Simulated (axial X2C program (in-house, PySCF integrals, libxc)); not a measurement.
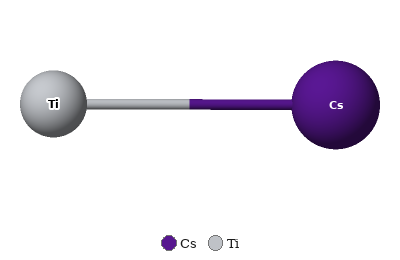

**Figure 1.** The molecule at the reference distance of 3.518 Å.

**CsTi: relativistic diatomic calculation**

CsTi, single determinant with Ω = 7/2. Computed at this level: PBE0, two-component X2C with atomic mean-field Coulomb and Gaunt terms, Cs dyall-cv3z, Ti dyall-cv3z (cores contracted) (axial X2C program (in-house, PySCF integrals, libxc)).

## The input
```
{"zs": [55, 22], "q": 0, "bas": ["dyall-cv3z", "dyall-cv3z"], "levels": ["PBE0", "HF", "r2SCAN"], "cc": true, "r0": 3.68, "thr": -1.0, "nmax": 90, "npts": 10, "nst": 2, "ntry": 6}
```

The line is the task of a batch: nuclear charges, charge, bases, the levels to run, a first guess of the distance and further settings. This report covers PBE0 with spin-orbit coupling. The log is that of the reference distance 3.518 Å.

Hardware: 1 thread of Arm Neoverse V1, 24 GiB of memory available, shared host.

Launched within a batch (the task file carries these settings):
```bash
python <driver script> task.json out
```

## The program's output
```
two-component X2C + atomic mean field  PBE0
basis functions 258  fitting functions 1366  grid points 5807
iter        total energy     max residual
   1      -8635.973852130     1.64e-01
   2      -8635.977031997     4.20e-04
   3      -8635.977033787     6.81e-05
   4      -8635.977033800     5.67e-05
   5      -8635.977033892     9.78e-06
   6      -8635.977033899     8.83e-06
converged
one-electron -12169.87304847  Coulomb 3593.28855620  exact exchange -58.17871321  xc functional -178.09385820  nuclear repulsion 182.00807994  atomic mean-field constant -5.12805016
```

## The points of the curve

| R (Å) | E (hartree) | dipole (D; origin at the first atom, positive when the second is positive) | highest filled (eV) | lowest empty (eV) |
| --- | --- | --- | --- | --- |
| 3.307 | −8635.976240 | −6.56 | −2.98 | −1.18 |
| 3.413 | −8635.976861 | −6.59 | −2.89 | −1.19 |
| 3.518 | −8635.977034 | −6.61 | −2.81 | −1.21 |
| 3.641 | −8635.976792 | −6.61 | −2.73 | −1.22 |
| 3.764 | −8635.976185 | −6.64 | −2.67 | −1.25 |

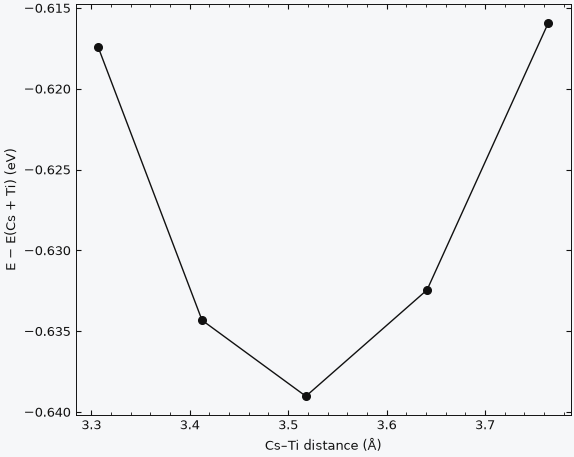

**Figure 2.** Energy at 5 bond lengths, for one set of occupations held fixed; the line joins the points. A polynomial of degree 3 through 5 points gives rₑ = 3.512 Å, ωₑ = 82.10 cm⁻¹ and Bₑ = 0.03878 cm⁻¹. The minimum lies 0.64 eV below Cs + Ti, each computed as one determinant at the same level.

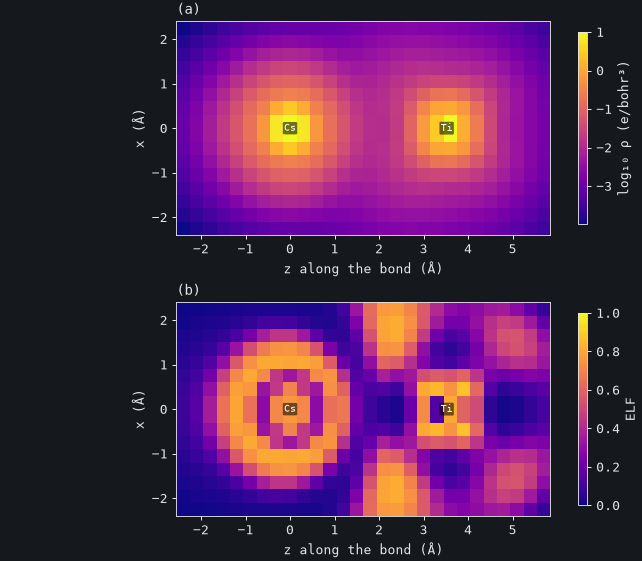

**Figure 3.** (a) electron density on a logarithmic scale; (b) electron localisation function, in a plane that holds the axis, at 3.52 Å, on points 0.3 Å apart (one half computed, the other mirrored); the structure near the nuclei is finer than these points.

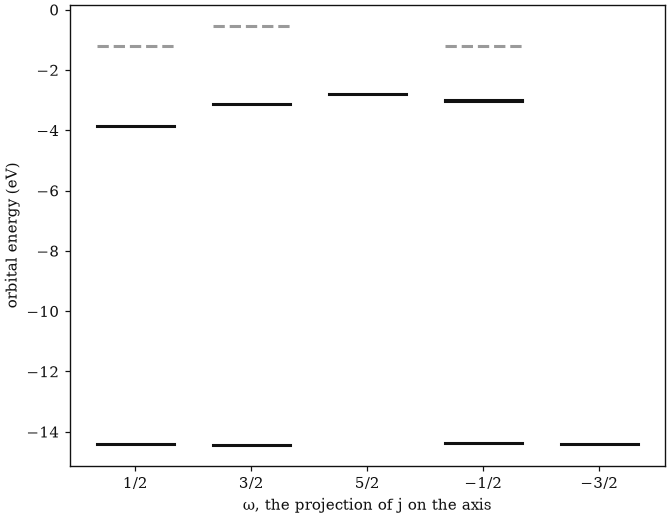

**Figure 4.** Orbital energies near the frontier at 3.52 Å, filled (solid) and empty (dashed). The highest filled spinor (5/2; 99 % Ti d) lies at −2.81 eV, the lowest empty one (−1/2; 39 % Cs p, 35 % Cs s) at −1.21 eV.

## Summary

| quantity | value |
| --- | --- |
| outcome | converged |
| bond length rₑ | 3.512 Å |
| ωₑ | 82.10 cm⁻¹ |
| energy at the minimum | −8635.97703 hartree |
| depth below the fragments | 0.64 eV |
| wall time | 20 s |
| peak memory | 0.94 GiB |

## Notes

To bear in mind: 5 of the 10 points asked for were kept.
